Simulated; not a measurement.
# NaCdCl3 (model cell, started as cubic perovskite with Cd in the octahedra): following an unstable mode, part 2 of 3

Wanted: the energy along a soft mode of NaCdCl3 (model cell, started as cubic perovskite with Cd in the octahedra) and the structure at the end.

DFT r2SCAN, scalar-relativistic, plane waves, PAW; PAW set soft_1.

So far, highest frequency on the path or at a solved wavevector (cm⁻¹): step 2 (phonons on a q mesh) 318. Also lowest frequency on the path (cm⁻¹): step 2 -92.8.

The structure was built from a prototype and need not be the compound's stable phase.

## Step 6: Relaxation from the frozen mode

Starting from the lowest point found, all atoms and the cell are let go, so that strain and other modes of the same symmetry can join in.

Input file input.yaml:

```yaml
crystal:
  lattice:
    - [5.169590516, 0.0, 0.0]
    - [0.0, 5.169590516, 0.0]
    - [0.0, 0.0, 5.169590516]
  atoms:
    - { symbol: Na, position: [0.0, 0.1160633513, 0.0] }
    - { symbol: Cd, position: [0.5, 0.5012295908, 0.5] }
    - { symbol: Cl, position: [0.5, 0.4644865557, 0.0] }
    - { symbol: Cl, position: [0.5, -0.008140753, 0.5] }
    - { symbol: Cl, position: [0.0, 0.4644865557, 0.5] }
kpoints:
  mp_grid: { grid: [6, 6, 6] }
hamiltonian:
  xc: r2scan
  pseudopotentials: { kind: paw, paw: { folder: soft_1 } }
scf:
  occupations: { method: fixed }
output:
  forces: true
  stress: true
  eigenvalues: true
relax:
  adjacent_minimum: "off"
  f_tol: 0.002
  max_steps: 120
  cell: { stress_tol: 0.03 }
```

Launch:

```
$ dft run input.yaml --threads 4 --pin off --max-ram 16384MiB --backend cpu --events-out ev --progress --plain --runs-dir out
```

Numbers of over 12 decimals in the logs are rounded to 6 here.

The log of the run:

```text
[...]
Crystal: 5 atoms, lattice volume = 138.156 Å³
Basis set: ecut = 500 eV, 3431 PW (Γ), exchange–correlation on 160×160×160 points (64 copies of the dense FFT grid, shifted against one another)
Bands: 30, of which v1, the nominal top of the filled ones, is band 25 counted from 1 (24 counted from 0)
Symmetry: 8 space group operations
[...]
k-points: 40 of 216 (time reversal used)
[...]
SCF iter   1: F=—  HF=-13017.062400 eV  |F-HF|=—  |Δ(HF+E_count)|=         —  Δρ=6.71e-2  dr2=5.44e0  dr2_τ=1.33e-2  ethr=3.10e-3  ⟨swp⟩=5.0  Hψ=4406  notcnv=0  defer=113
[...]
SCF iter   9: F=-13015.027577 eV  HF=-13015.027577 eV  |F-HF|=5.77e-9  |Δ(HF+E_count)|=   4.76e-8  Δρ=1.77e-6  dr2=5.09e-9  dr2_τ=6.77e-10  ethr=2.00e-10  ⟨swp⟩=6.0  Hψ=4947  notcnv=0
SCF 1 converged in 9 iterations: F = -13015.027577 eV  dr2 = 5.09e-9
[...]
relax step   1: F+E_penalty+E_count = -13015.02757735 eV  Δ(F+E_penalty+E_count) = +0.000e0 eV  max|allowed force component| = 2.610e-1 eV/Å  Δτ_max = 0.0000 Å  P = +0.224 GPa  Ω = 138.156 Å³  (9 SCF iters, dr2 threshold 1.00e-7 eV, accepted)
Crystal: 5 atoms, lattice volume = 140.411 Å³
Basis set: ecut = 500 eV, 3615 PW (Γ), exchange–correlation on 160×160×160 points (64 copies of the dense FFT grid, shifted against one another)
[...]
iter 1 solved again at ethr=8.28e-5 eV; its pass at ethr=3.10e-3 eV (dr2=4.14e-2 eV) is discarded
[...]
SCF iter   7: F=-13015.060807 eV  HF=-13015.060807 eV  |F-HF|=1.50e-7  |Δ(HF+E_count)|=   3.36e-7  Δρ=6.88e-6  dr2=6.39e-8  dr2_τ=4.81e-9  ethr=1.00e-9  ⟨swp⟩=12.8  Hψ=7080  notcnv=0
SCF 2 converged in 7 iterations: F = -13015.060807 eV  dr2 = 6.39e-8
relax step   2: F+E_penalty+E_count = -13015.06080733 eV  Δ(F+E_penalty+E_count) = -3.323e-2 eV  max|allowed force component| = 2.445e-1 eV/Å  Δτ_max = 0.1025 Å  P = -0.225 GPa  Ω = 140.411 Å³  energy of the carried Pulay correction = -3.438e-4 eV  (7 SCF iters, dr2 threshold 5.00e-7 eV, accepted)
Crystal: 5 atoms, lattice volume = 140.288 Å³
Basis set: ecut = 500 eV, 3623 PW (Γ), exchange–correlation on 160×160×160 points (64 copies of the dense FFT grid, shifted against one another)
[...]
SCF iter   7: F=-13015.114590 eV  HF=-13015.114590 eV  |F-HF|=2.48e-8  |Δ(HF+E_count)|=   7.73e-8  Δρ=8.04e-6  dr2=8.27e-8  dr2_τ=8.77e-9  ethr=1.00e-9  ⟨swp⟩=13.1  Hψ=7215  notcnv=0
SCF 3 converged in 7 iterations: F = -13015.114590 eV  dr2 = 8.27e-8
relax step   3: F+E_penalty+E_count = -13015.11459028 eV  Δ(F+E_penalty+E_count) = -5.378e-2 eV  max|allowed force component| = 1.774e-1 eV/Å  Δτ_max = 0.1951 Å  P = +0.098 GPa  Ω = 140.288 Å³  energy of the carried Pulay correction = -3.252e-4 eV  (7 SCF iters, dr2 threshold 5.00e-7 eV, accepted)
[...]
relax step   4: F+E_penalty+E_count = -13015.13345422 eV  Δ(F+E_penalty+E_count) = -1.886e-2 eV  max|allowed force component| = 5.819e-2 eV/Å  Δτ_max = 0.1943 Å  P = +0.221 GPa  Ω = 141.564 Å³  energy of the carried Pulay correction = -5.174e-4 eV  (7 SCF iters, dr2 threshold 5.00e-7 eV, accepted)
[...]
relax step   5: F+E_penalty+E_count = -13015.13373144 eV  Δ(F+E_penalty+E_count) = -2.772e-4 eV  max|allowed force component| = 6.787e-2 eV/Å  Δτ_max = 0.0430 Å  P = -0.114 GPa  Ω = 142.747 Å³  energy of the carried Pulay correction = -6.940e-4 eV  (7 SCF iters, dr2 threshold 3.46e-7 eV, accepted)
[...]
relax step   6: F+E_penalty+E_count = -13015.13509140 eV  Δ(F+E_penalty+E_count) = -1.360e-3 eV  max|allowed force component| = 2.262e-2 eV/Å  Δτ_max = 0.0209 Å  P = +0.004 GPa  Ω = 142.321 Å³  energy of the carried Pulay correction = -6.306e-4 eV  (6 SCF iters, dr2 threshold 2.88e-7 eV, accepted)
[...]
relax step   7: F+E_penalty+E_count = -13015.13519526 eV  Δ(F+E_penalty+E_count) = -1.039e-4 eV  max|allowed force component| = 2.786e-3 eV/Å  Δτ_max = 0.0063 Å  P = -0.003 GPa  Ω = 142.365 Å³  energy of the carried Pulay correction = -6.372e-4 eV  (6 SCF iters, dr2 threshold 3.20e-8 eV, accepted)
[...]
relax step   8: F+E_penalty+E_count = -13015.13523732 eV  Δ(F+E_penalty+E_count) = -4.206e-5 eV  max|allowed force component| = 5.429e-3 eV/Å  Δτ_max = 0.0072 Å  P = -0.001 GPa  Ω = 142.392 Å³  energy of the carried Pulay correction = -6.411e-4 eV  (8 SCF iters, dr2 threshold 4.85e-10 eV, accepted)
[...]
relax step   9: F+E_penalty+E_count = -13015.13524411 eV  Δ(F+E_penalty+E_count) = -6.782e-6 eV  max|allowed force component| = 2.086e-4 eV/Å  Δτ_max = 0.0020 Å  P = -0.000 GPa  Ω = 142.395 Å³  energy of the carried Pulay correction = -6.417e-4 eV  (6 SCF iters, dr2 threshold 1.84e-9 eV, accepted)
[...]
SCF iter   8: F=-13015.135894 eV  HF=-13015.135894 eV  |F-HF|=1.82e-12  |Δ(HF+E_count)|=  7.46e-11  Δρ=3.47e-8  dr2=4.41e-12  dr2_τ=1.18e-13  ethr=1.00e-12  ⟨swp⟩=17.0  Hψ=8729  notcnv=0
SCF 10 converged in 8 iterations: F = -13015.135894 eV  dr2 = 4.41e-12
relax step  10: F+E_penalty+E_count = -13015.13589422 eV  Δ(F+E_penalty+E_count) = -6.501e-4 eV  max|allowed force component| = 2.336e-4 eV/Å  Δτ_max = 0.0000 Å  P = +0.002 GPa  Ω = 142.395 Å³  stress off target by 2.22e-3 GPa  SCF on the basis re-selected at this cell (its energy is not comparable with the rows above)  (8 SCF iters)
basis re-selected at this cell: Δ(F+E_penalty+E_count) = -6.501e-4 eV, ΔP = +0.002 GPa vs the last step (what re-selecting the basis moved, of the pressure what is left beyond the Pulay correction that the steps carried, after the strain that the cell walked since its last selection, with what the two solves' SCF thresholds leave and, on support functions, any second-order correction that the steps lacked; it is no m [...]
SCF converged after 8 iterations
Free energy (F): -13015.135894 eV
[...]
Internal energy: -13015.135894 eV  (E = F + TS)
E sigma→0 (E₀):  -13015.135894 eV
Fermi energy:    1.415244 eV
[...]
--- Forces (eV/Å), atoms counted from 1 ---
  atom   1  Na    -0.00000000     0.00016370     0.00000000
  atom   2  Cd    -0.00000000    -0.00023424     0.00000000
  atom   3  Cl    -0.00000000    -0.00000619     0.00000000
  atom   4  Cl     0.00000000     0.00007992     0.00000000
  atom   5  Cl     0.00000000    -0.00000619     0.00000000
  max |Σ_I F_I| component: 3.01e-6 eV/Å
--- Stress (GPa, compression-positive) ---
        0.002219       0.000000       0.000000
        0.000000       0.001408       0.000000
        0.000000       0.000000       0.002219
  P = ⅓ Tr σ = 0.0019 GPa (0.019 kbar)
--- Band table (eV; the first three rows and the last of 40) ---
  k-point 0: bands = [... 21 lower, 0.4177, 0.6584, 0.9720, 0.9720, 3.9207, 6.6237, 9.9265, 10.7273, ... 1 higher]
  k-point 1: bands = [... 21 lower, 0.3671, 0.6292, 0.8726, 0.9754, 4.4268, 6.8839, 10.1094, 10.6461, ... 1 higher]
  k-point 2: bands = [... 21 lower, 0.2179, 0.6087, 0.7413, 0.9823, 5.5627, 7.5601, 9.7289, 11.0372, ... 1 higher]
  k-point 39: bands = [... 21 lower, 1.1327, 1.3186, 1.3186, 1.4152, 7.5851, 8.4596, 8.4991, 8.4991, ... 1 higher]
--- Relaxed structure (9 steps of the walk, 9 accepted, 1 SCFs on fresh bases) ---
  F+E_penalty+E_count = -13015.13589422 eV   max|allowed force component| = 2.336e-4 eV/Å   (the final SCF, on the basis selected at the relaxed cell)
  cell:  # Å, volume = 142.3954 Å³
    - [5.210673, 0, 0.0]
    - [0, 5.244551, 0.0]
    - [0.0, 0.0, 5.210673]
  atoms:
    - { symbol: Na, position: [0, 0.210656, 0.0] }
    - { symbol: Cd, position: [0.5, 0.490660, 0.5] }
    - { symbol: Cl, position: [0.5, 0.432713, 0.0] }
    - { symbol: Cl, position: [0.5, -0.028615, 0.5] }
    - { symbol: Cl, position: [0, 0.432713, 0.5] }
```

Elapsed: 90 s, on 4 threads of Arm Neoverse V2, shared host; peak memory 0.74 GiB; 5.8 min of CPU time.

Step by step:

```
step  energy less that of the first step (eV)  largest force component (eV/Å)  pressure (GPa)  volume (Å³)
   1                                   0.0000                          0.2610            0.22       138.16
   2                                  -0.0332                          0.2445           -0.23       140.41
   3                                  -0.0870                          0.1774            0.10       140.29
   4                                  -0.1059                          0.0582            0.22       141.56
   5                                  -0.1062                          0.0679           -0.11       142.75
   6                                  -0.1075                          0.0226            0.00       142.32
   7                                  -0.1076                          0.0028            0.00       142.37
   8                                  -0.1077                          0.0054            0.00       142.39
   9                                  -0.1077                          0.0002            0.00       142.40
 10*                                  -0.1083                          0.0002            0.00       142.40
```

Relaxation steps marked * repeat the geometry before them on a plane-wave basis chosen anew for their cell, so energy and pressure can jump there.

Forces are held to the 8 operations that the run works with; a distortion that breaks them can't arise in this run.

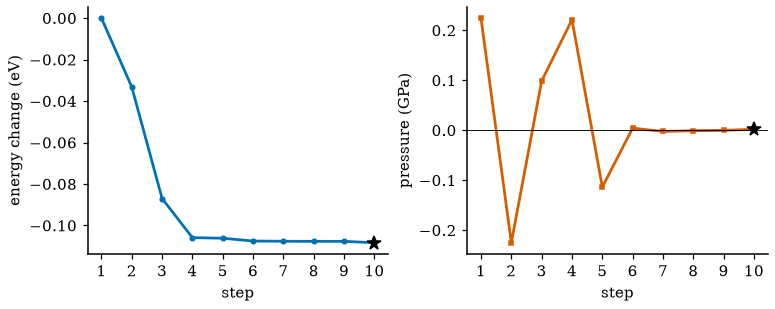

Energy and pressure along the relaxation. Stars mark steps on a basis chosen anew.

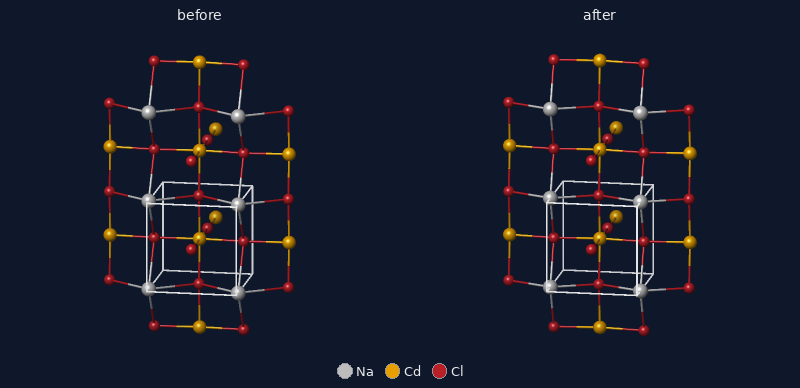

Before and after, at one scale.

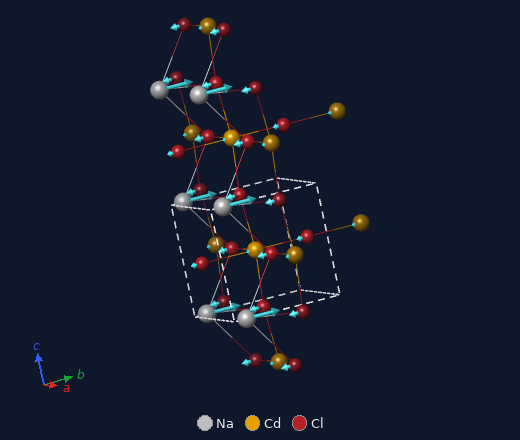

Displacements in the relaxation, exaggerated, measured against the changing cell; the longest in the cell stands for 0.50 Å. 1×1×2 cells are drawn. Some periodic images of atoms are drawn too.

```
conventional cell, symmetrised  before  after  change
                         a (Å)   5.170  5.211  +0.8 %
                         b (Å)   5.170  5.211  +0.8 %
                         c (Å)   5.170  5.245  +1.5 %
              volume (Å³/atom)   27.63  28.48  +3.1 %
```

The atoms that moved most (Å, as changes of fractional coordinates times the final cell):

```
atom     dx      dy     dz  length
 Na1  0.000   0.496  0.000   0.496
 Cl5  0.000  -0.167  0.000   0.167
 Cl3  0.000  -0.167  0.000   0.167
 Cl4  0.000  -0.107  0.000   0.107
 Cd2  0.000  -0.055  0.000   0.055
```

Numbers from this step:

```
pressure          : 0.001949 GPa
gap on the k-mesh : 2.505 eV
volume per atom   : 28.48 Å³
```

The distorted start has space group P4mm; the relaxation ends in P4mm.

## Step 7: The new phase in its own primitive cell

The relaxed structure is symmetrised, reduced to its primitive cell and relaxed tightly, as its phonons need.

input.yaml, the sections that differ from step 6:

```yaml
crystal:
  lattice:
    - [5.2106729969, 0.0, 0.0]
    - [0.0, 5.2106729969, 0.0]
    - [0.0, 0.0, 5.2445508577]
  atoms:
    - { symbol: Na, position: [0.0, 0.0, 0.7893444014] }
    - { symbol: Cd, position: [0.5, 0.5, 0.5093404736] }
    - { symbol: Cl, position: [0.5, 0.0, 0.5672872212] }
    - { symbol: Cl, position: [0.5, 0.5, 0.0286153821] }
    - { symbol: Cl, position: [0.0, 0.5, 0.5672872212] }
kpoints:
  mp_grid: { grid: [4, 4, 4] }
relax:
  adjacent_minimum: "off"
  f_tol: 0.001
  max_steps: 60
  cell: { stress_tol: 0.01 }
# hamiltonian, scf, output: as in step 6
```

The log of the run:

```text
[...]
Crystal: 5 atoms, lattice volume = 142.395 Å³
Basis set: ecut = 500 eV, 3711 PW (Γ), exchange–correlation on 160×160×160 points (64 copies of the dense FFT grid, shifted against one another)
Bands: 30, of which v1, the nominal top of the filled ones, is band 25 counted from 1 (24 counted from 0)
Symmetry: 8 space group operations
[...]
cell:  # Å, volume = 142.3954 Å³
    - [5.2106729969, 0.0, 0.0]
    - [0.0, 5.2106729969, 0.0]
    - [0.0, 0.0, 5.2445508577]
  atoms:
    - { symbol: Na, position: [0.0, 0.0, 0.7893444014] }
    - { symbol: Cd, position: [0.5, 0.5, 0.5093404736] }
    - { symbol: Cl, position: [0.5, 0.0, 0.5672872212] }
    - { symbol: Cl, position: [0.5, 0.5, 0.0286153821] }
    - { symbol: Cl, position: [0.0, 0.5, 0.5672872212] }
[key lines of the parts left out:]
SCF converged after 6 iterations
Free energy (F): -13015.135785 eV
Fermi energy:    1.415272 eV
P = ⅓ Tr σ = 0.0018 GPa (0.018 kbar)
```

It took 9.2 s on 4 threads; peak memory 0.65 GiB.

Little changed from the start: no atom moved by 0.005 Å and no cell edge by 0.1 %.

A gap read on the k-mesh alone can miss the band edges.

This step gave:

* pressure: 0.001771 GPa
* direct gap on mesh: 2.949 eV

The largest force component left is 0.29 meV/Å and the pressure is 0.002 GPa, within the tolerances set. The cell now holds 28.48 Å³/atom.

(Part 2 of 3 ends here.)

[Logs are printed without paths, hosts, clocks, repeated set-up lines and the standing remarks that a program may print on its own settings, such as how far it seeks lower states.]

[Hosts, paths, dates, database ids (printed as entryN), source tags and the programs' standing remarks are cut or masked in the printed files.]
